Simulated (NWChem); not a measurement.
**Energy and gradient calculation of CHO$_{3}$ (charge −1) (part 1 of 4)**

- system: CHO$_{3}$, charge −1
- method: PBE0/def2-SVP, RKS (NWChem 7.3.0)

The geometry comes from this level: PBE0-D4/def2-TZVPD.

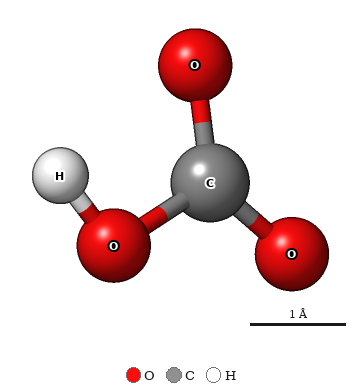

*The input geometry (ball-and-stick view, seen at a tilt).*

Bond lengths as drawn: C–O 1.23 to 1.43 Å and H–O 0.96 Å.

## The input
```
start run
title "CHO3 gradient"
memory total 2200 mb
charge -1
geometry noautosym nocenter noautoz
 O      0.160900    -1.120800    -0.668400
 C      0.199300    -0.303100     0.271800
 O      0.625100    -0.387700     1.423300
 O     -0.358100     0.971500    -0.056000
 H     -0.627200     0.840200    -0.970600
end
basis spherical bse
 O library def2-SVP
 C library def2-SVP
 H library def2-SVP
end
dft
 xc pbe0
 mult 1
 grid xfine
 convergence energy 1e-08
 iterations 100
 mulliken
end
task dft gradient
```

Hardware: 1 thread of Intel Xeon @ 2.90GHz (Ice Lake), 16 GiB of memory available, shared host.

Command:
```bash
nwchem run.nw > run.out
```

## What the program printed
```
Northwest Computational Chemistry Package (NWChem) 7.3.0
             --------------------------------------------------------

           Job information
           ---------------

    nwchem branch   = 7.3.0
    use scalapack   = T
    input           = run.nw
    prefix          = run.
    data base       = ./run.db
    status          = startup
    nproc           =        1

           Memory information
           ------------------

    heap     =     72089596 doubles =      550.0 Mbytes
    stack    =     72089601 doubles =      550.0 Mbytes
    global   =    144179200 doubles =     1100.0 Mbytes (distinct from heap & stack)
    total    =    288358397 doubles =     2200.0 Mbytes
    verify   = yes
    hardfail = no

           Directory information
           ---------------------

  0 permanent = .
  0 scratch   = .

                                NWChem Input Module
                                -------------------

                                   CHO3 gradient
                                   -------------

 Scaling coordinates for geometry "geometry" by  1.889725989
 (inverse scale =  0.529177249)

                             Geometry "geometry" -> ""
                             -------------------------

 Output coordinates in angstroms (scale by  1.889725989 to convert to a.u.)

  No.       Tag          Charge          X              Y              Z
 ---- ---------------- ---------- -------------- -------------- --------------
    1 O                    8.0000     0.16090000    -1.12080000    -0.66840000
    2 C                    6.0000     0.19930000    -0.30310000     0.27180000
    3 O                    8.0000     0.62510000    -0.38770000     1.42330000
    4 O                    8.0000    -0.35810000     0.97150000    -0.05600000
    5 H                    1.0000    -0.62720000     0.84020000    -0.97060000

      Atomic Mass
      -----------

      O                 15.994910
      C                 12.000000
      H                  1.007825

 Effective nuclear repulsion energy (a.u.)     113.4955422315

            Nuclear Dipole moment (a.u.)
            ----------------------------
        X                 Y               Z
 ---------------- ---------------- ----------------
     7.5434082012    -9.9671707542    11.8134330450

            XYZ format geometry
            -------------------
     5
 geometry
 O                     0.16090000    -1.12080000    -0.66840000
 C                     0.19930000    -0.30310000     0.27180000
 O                     0.62510000    -0.38770000     1.42330000
 O                    -0.35810000     0.97150000    -0.05600000
 H                    -0.62720000     0.84020000    -0.97060000

 ==============================================================================
                                internuclear distances
 ------------------------------------------------------------------------------
       center one      |      center two      | atomic units |  angstroms
 ------------------------------------------------------------------------------
    2 C                |   1 O                |     2.35579  |     1.24663
    3 O                |   2 C                |     2.32553  |     1.23062
    4 O                |   2 C                |     2.70089  |     1.42925
    5 H                |   4 O                |     1.81861  |     0.96237
 ------------------------------------------------------------------------------
                         number of included internuclear distances:          4
 ==============================================================================

 ==============================================================================
                                 internuclear angles
 ------------------------------------------------------------------------------
        center 1       |       center 2       |       center 3       |  degrees
 ------------------------------------------------------------------------------
    1 O                |   2 C                |   3 O                |   132.17
    1 O                |   2 C                |   4 O                |   113.58
    3 O                |   2 C                |   4 O                |   114.26
    2 C                |   4 O                |   5 H                |   101.85
 ------------------------------------------------------------------------------
                            number of included internuclear angles:          4
 ==============================================================================

                      Basis "ao basis" -> "" (spherical)
                      -----
  [basis functions not shown]

 Summary of "ao basis" -> "" (spherical)
 ------------------------------------------------------------------------------
       Tag                 Description            Shells   Functions and Types
 ---------------- ------------------------------  ------  ---------------------
 O                          def2-SVP                 6       14   3s2p1d
 C                          def2-SVP                 6       14   3s2p1d
 H                          def2-SVP                 3        5   2s1p

                                 NWChem DFT Module
                                 -----------------

                                   CHO3 gradient

 Summary of "ao basis" -> "ao basis" (spherical)
 ------------------------------------------------------------------------------
       Tag                 Description            Shells   Functions and Types
 ---------------- ------------------------------  ------  ---------------------
 O                          def2-SVP                 6       14   3s2p1d
 C                          def2-SVP                 6       14   3s2p1d
 H                          def2-SVP                 3        5   2s1p

  Caching 1-el integrals
  itol2e modified to match energy
  convergence criterion.
  tol_rho modified to match energy
  convergence criterion.

            General Information
            -------------------
          SCF calculation type: DFT
          Wavefunction type:  closed shell.
          No. of atoms     :     5
          No. of electrons :    32
           Alpha electrons :    16
            Beta electrons :    16
          Charge           :    -1
          Spin multiplicity:     1
          Use of symmetry is: off; symmetry adaption is: off
          Maximum number of iterations: 100
          AO basis - number of functions:    61
                     number of shells:    27
          Convergence on energy requested:  1.00D-08
          Convergence on density requested:  1.00D-05
          Convergence on gradient requested:  5.00D-04

              XC Information
              --------------
                         PBE0 Method XC Functional
                     Hartree-Fock (Exact) Exchange  0.250
          PerdewBurkeErnzerhof Exchange Functional  0.750
            Perdew 1991 LDA Correlation Functional  1.000 local
           PerdewBurkeErnz. Correlation Functional  1.000 non-local

             Grid Information
             ----------------
          Grid used for XC integration:  xfine
          Radial quadrature: Mura-Knowles
          Angular quadrature: Lebedev.
          Tag              B.-S. Rad. Rad. Pts. Rad. Cut. Ang. Pts.
          ---              ---------- --------- --------- ---------
          O                   0.60      100           9.0      1454
          C                   0.70      100           8.0      1454
          H                   0.35      100           8.0      1202
          Grid pruning is: on
          Number of quadrature shells:   500
          Spatial weights used:  Erf1

          Convergence Information
          -----------------------
          Convergence aids based upon iterative change in
          total energy or number of iterations.
          Levelshifting, if invoked, occurs when the
          HOMO/LUMO gap drops below (HL_TOL):  1.00D-02
          DIIS, if invoked, will attempt to extrapolate
          using up to (NFOCK): 10 stored Fock matrices.

                    Damping( 0%)  Levelshifting(0.5)       DIIS
                  --------------- ------------------- ---------------
          dE  on:    start            ASAP                start
          dE off:    2 iters        100 iters           100 iters

      Screening Tolerance Information
      -------------------------------
          Density screening/tol_rho:  1.00D-11
          AO Gaussian exp screening on grid/accAOfunc:  18
          CD Gaussian exp screening on grid/accCDfunc:  20
          XC Gaussian exp screening on grid/accXCfunc:  20
          Schwarz screening/accCoul:  1.00D-09

      Superposition of Atomic Density Guess
      -------------------------------------

 Sum of atomic energies:        -262.19755115

 Renormalizing density from      31.00 to     32

      Non-variational initial energy
      ------------------------------

 Total energy =    -268.642429
 1-e energy   =    -604.293411
 2-e energy   =     222.155440
 HOMO         =      -0.016541
 LUMO         =       0.389112

   Time after variat. SCF:      0.1

     ---------------------------------------------
      Total Density - Mulliken Population Analysis
     ---------------------------------------------

    Atom       Charge   Shell Charges
 -----------   ------   -------------------------------------------------------
    1 O    8     8.91   1.99  1.05  0.75  2.87  2.24  0.01
    2 C    6     4.87   1.99  0.77  0.16  1.27  0.55  0.13
    3 O    8     8.89   1.99  1.05  0.74  2.87  2.22  0.01
    4 O    8     8.54   1.99  1.03  0.70  2.72  2.09  0.01
    5 H    1     0.80   0.59  0.15  0.06
   Time prior to 1st pass:      0.1

 Grid_pts file          = ./run.gridpts.0
 Record size in doubles =  12289        No. of grid_pts per rec  =   3070
 Max. records in memory =    262        Max. recs in file   = *********

 Grid integrated density:      31.999999487714
 Requested integration accuracy:   0.10E-07

           Memory utilization after 1st SCF pass:
           Heap Space remaining (MW):       35.31            35312988
          Stack Space remaining (MW):       72.09            72089108

   convergence    iter        energy       DeltaE   RMS-Dens  Diis-err    time
 ---------------- ----- ----------------- --------- --------- ---------  ------
 d= 0,ls=0.0,diis     1   -263.7735739694 -3.77D+02  2.62D-02  1.57D+00     1.2
 Grid integrated density:      31.999999671560
 Requested integration accuracy:   0.10E-07
 d= 0,ls=0.0,diis     2   -263.6966208592  7.70D-02  1.54D-02  2.78D+00     2.1
 Grid integrated density:      31.999999558041
 Requested integration accuracy:   0.10E-07
 d= 0,ls=0.0,diis     3   -263.9520210403 -2.55D-01  3.34D-03  1.01D-01     3.0
 Grid integrated density:      31.999999551100
 Requested integration accuracy:   0.10E-07
 d= 0,ls=0.0,diis     4   -263.9604862901 -8.47D-03  8.95D-04  6.93D-03     3.9
 d= 0,ls=0.0,diis     5   -263.9610545622 -5.68D-04  2.95D-04  1.17D-03     4.9
  Resetting Diis
 d= 0,ls=0.0,diis     6   -263.9611588049 -1.04D-04  7.52D-05  4.30D-05     5.9
 d= 0,ls=0.0,diis     7   -263.9611621305 -3.33D-06  7.35D-05  8.58D-06     6.9
 d= 0,ls=0.0,diis     8   -263.9611598298  2.30D-06  4.91D-05  3.27D-05     7.9
 d= 0,ls=0.0,diis     9   -263.9611629568 -3.13D-06  2.02D-06  3.64D-08     8.9
 d= 0,ls=0.0,diis    10   -263.9611629597 -2.91D-09  8.57D-07  6.15D-09     9.9

         Total DFT energy =     -263.961162959725
      One electron energy =     -596.387159644502
           Coulomb energy =      250.530380240868
    Exchange-Corr. energy =      -31.599925787579
 Nuclear repulsion energy =      113.495542231488

 Numeric. integr. density =       31.999999994007

     Total iterative time =      9.8s

                       DFT Final Molecular Orbital Analysis
                       ------------------------------------

 Vector    1  Occ=2.000000D+00  E=-1.899499D+01
              MO Center= -3.6D-01,  9.7D-01, -5.6D-02, r^2= 1.5D-02
   Bfn.  Coefficient  Atom+Function         Bfn.  Coefficient  Atom+Function
  ----- ------------  ---------------      ----- ------------  ---------------
    43      0.988904  4 O  s                 44     -0.040605  4 O  s

 Vector    2  Occ=2.000000D+00  E=-1.891988D+01
              MO Center=  1.6D-01, -1.1D+00, -6.7D-01, r^2= 1.6D-02
   Bfn.  Coefficient  Atom+Function         Bfn.  Coefficient  Atom+Function
  ----- ------------  ---------------      ----- ------------  ---------------
     1      0.988752  1 O  s                  2     -0.041471  1 O  s
     3      0.032264  1 O  s

 Vector    3  Occ=2.000000D+00  E=-1.891571D+01
              MO Center=  6.2D-01, -3.9D-01,  1.4D+00, r^2= 1.6D-02
   Bfn.  Coefficient  Atom+Function         Bfn.  Coefficient  Atom+Function
  ----- ------------  ---------------      ----- ------------  ---------------
    29      0.988715  3 O  s                 30     -0.041781  3 O  s
    31      0.033167  3 O  s

 Vector    4  Occ=2.000000D+00  E=-1.011976D+01
              MO Center=  2.0D-01, -3.0D-01,  2.7D-01, r^2= 2.8D-02
   Bfn.  Coefficient  Atom+Function         Bfn.  Coefficient  Atom+Function
  ----- ------------  ---------------      ----- ------------  ---------------
    15      0.988634  2 C  s                 16      0.046264  2 C  s

 Vector    5  Occ=2.000000D+00  E=-8.656128D-01
              MO Center= -1.8D-02,  1.0D-01,  5.3D-02, r^2= 1.3D+00
   Bfn.  Coefficient  Atom+Function         Bfn.  Coefficient  Atom+Function
  ----- ------------  ---------------      ----- ------------  ---------------
    44      0.371938  4 O  s                 16      0.326455  2 C  s
     2      0.226233  1 O  s                 30      0.207145  3 O  s
    45      0.200547  4 O  s                 43      0.187999  4 O  s
    15     -0.164252  2 C  s                 57      0.127488  5 H  s
     1      0.115902  1 O  s                  3      0.112386  1 O  s

 Vector    6  Occ=2.000000D+00  E=-7.623881D-01
              MO Center=  8.0D-02,  9.2D-02,  3.2D-01, r^2= 1.7D+00
   Bfn.  Coefficient  Atom+Function         Bfn.  Coefficient  Atom+Function
  ----- ------------  ---------------      ----- ------------  ---------------
    44      0.385898  4 O  s                 30     -0.340459  3 O  s
    45      0.226604  4 O  s                 43      0.192378  4 O  s
    31     -0.188546  3 O  s                  2     -0.174432  1 O  s
    16     -0.173730  2 C  s                 29     -0.172893  3 O  s
    57      0.154492  5 H  s                 19      0.129073  2 C  py

 Vector    7  Occ=2.000000D+00  E=-7.333334D-01
              MO Center=  2.6D-01, -6.3D-01,  1.1D-01, r^2= 1.3D+00
   Bfn.  Coefficient  Atom+Function         Bfn.  Coefficient  Atom+Function
  ----- ------------  ---------------      ----- ------------  ---------------
     2      0.429947  1 O  s                 30     -0.321515  3 O  s
    20     -0.258625  2 C  pz                 3      0.242255  1 O  s
     1      0.217094  1 O  s                 31     -0.166434  3 O  s
    29     -0.161531  3 O  s                 19     -0.130566  2 C  py
    44     -0.112424  4 O  s                  5      0.084033  1 O  py

 Vector    8  Occ=2.000000D+00  E=-3.532298D-01
              MO Center= -1.9D-01,  5.3D-01, -6.3D-03, r^2= 1.5D+00
   Bfn.  Coefficient  Atom+Function         Bfn.  Coefficient  Atom+Function
  ----- ------------  ---------------      ----- ------------  ---------------
    48      0.324216  4 O  pz                57     -0.289106  5 H  s
    16      0.255581  2 C  s                 47     -0.234994  4 O  py
    19      0.218437  2 C  py                46      0.193588  4 O  px
    30     -0.165284  3 O  s                 31     -0.143671  3 O  s
    51      0.137475  4 O  pz                50     -0.133186  4 O  py
```

Cost: the NWChem run behind this (5 atoms in its input) needed 12 s (wall time) on one thread of Intel Xeon Platinum 8375C (Ice Lake). The machine was shared with other jobs.
